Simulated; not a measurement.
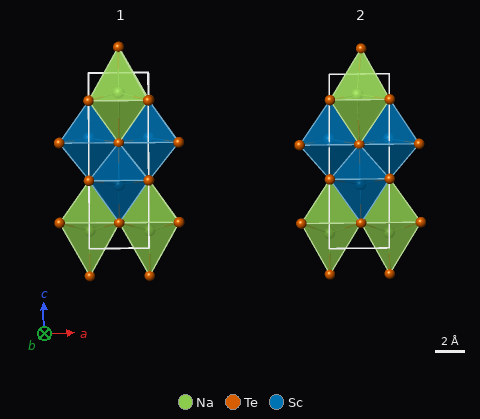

Two geometries of a crystal of NaScTe2 (a generated structure, set up in P1), drawn at one scale. One is the start of a relaxation, the other its converged end. Style: polyhedral. Shown: the cell of the calculation, along the b axis.

Theory: DFT, PBEsol, plane waves, PAW. Settings: plane-wave cutoff 420 eV; k-point mesh 4 × 4 × 2; occupations fermi dirac; smearing width 0.05 eV; no spin polarisation; cell and atoms relaxed; force threshold 0.01 eV/Å; at most 120 steps.

### Which geometry has the lower energy?

Structure 1 is the relaxed one. Case: shaken. The atom that moves furthest relative to the cell is a Na atom (0.18 Å in a general direction near [3 −1 1]). Largest moves by element: Na 0.18 Å, Te 0.16 Å, Sc 0.15 Å. The drawn cell changes as follows: a 4.243 → 4.236 Å (−0.2 %), b 4.257 → 4.237 Å (−0.5 %), c 12.364 → 12.457 Å (+0.7 %), α 90.7° → 90.0°, β 89.3° → 90.0°, γ 90.9° → 90.0°; the volume changes by +0.1 %. Near-neighbour distances that change, for instance: Na–Te 2.927 → 3.212 Å, Na–Te 3.808 → 3.572 Å, Na–Te 2.855 → 3.049 Å, Na–Te 3.206 → 3.049 Å. Among the angles between lasting bonds that change: Te–Na–Te 91.6° → 100.7°, Te–Na–Te 171.7° → 180.0°, Te–Sc–Te 171.9° → 180.0°. The space group (tolerance 0.01 Å) goes from P1 (No. 1) to P4/nmm (No. 129). Over 5 accepted moves (6 points after the start) the energy falls by 36.5 meV per atom. Largest force component: 1 eV/Å at the start, 0.0049 eV/Å at the end. The pressure goes from 0.43 to −0.01 GPa. The SCF was repeated once at an unchanged geometry on a basis and grid sized afresh for the cell, which shifted the energy by less than 0.05 meV per atom at most. The run took 36 s on 4 threads of Arm Neoverse V1, on a shared host, peak memory 0.7 GiB.

Limits of the set-up: the k-point mesh is coarse for a cell with partly filled bands.
